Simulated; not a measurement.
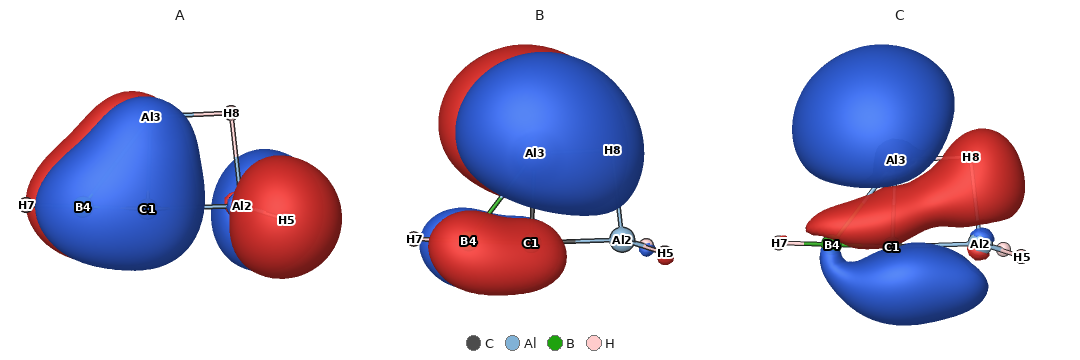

CH₄Al₂B (doublet). Three frontier orbitals at ±0.06 Å⁻³ᐟ² (blue and red are the two phases), in no order.

Geometry: PBE0-D3(BJ)/def2-SVP.

Method: isolated molecule in a Gaussian basis; Kohn-Sham density functional theory, functional PBE0.

The calculation's input:

```
crystal:
  periodic: [false, false, false]
  atoms:
    - {symbol: C, position_ang: [-0.922746, -0.435599, 0.197133]}
    - {symbol: Al, position_ang: [0.343658, -1.319281, -1.041467]}
    - {symbol: Al, position_ang: [0.210903, 1.116451, 0.045635]}
    - {symbol: B, position_ang: [-1.741526, 0.254068, 1.047376]}
    - {symbol: H, position_ang: [1.429154, -2.281135, -0.392548]}
    - {symbol: H, position_ang: [-0.080213, -1.391319, -2.571077]}
    - {symbol: H, position_ang: [-2.458472, 0.848399, 1.787818]}
    - {symbol: H, position_ang: [1.298522, 0.379023, -1.009364]}
basis:
  gaussian: {orbitals: def2-TZVPD}
magnetization: {spin_polarized: true, initial_magnetization: 1}
hamiltonian: {xc: pbe0}
output: {forces: true, orbitals: {seedname: orbitals}}
```

Launched as:

```sh
dft run input.yaml --threads 2 --pin off --max-ram 4350MiB --events-out events.jsonl --progress --plain --runs-dir runs
```

**Which picture is the HOMO−1, the HOMO and the LUMO? All are α orbitals.**

A is the HOMO−1 (α) (−7.34 eV). Its weight (Hirshfeld) is mainly on C1 (about 30 %), B4 (about 20 %), Al2 (about 15 %), H5 (about 10 %), H6 (about 10 %) and Al3 (about 10 %). C is the HOMO (α) (−6.68 eV). It lies mainly on Al3 (about 65 %), C1 (about 15 %) and Al2 (about 10 %). B is the LUMO (α) (−1.95 eV). It lies mainly on Al3 (about 75 %), B4 (about 10 %) and C1 (about 5 %).

**What is the gap between the highest occupied and lowest empty α orbitals?**

4.73 eV between the orbital energies.

Time and hardware: the run behind this (8 atoms in its input) took 12 s (wall time) on 2 threads of Intel Xeon Platinum 8259CL (Skylake/Cascade Lake). The host was shared with other jobs. The program was a development build.
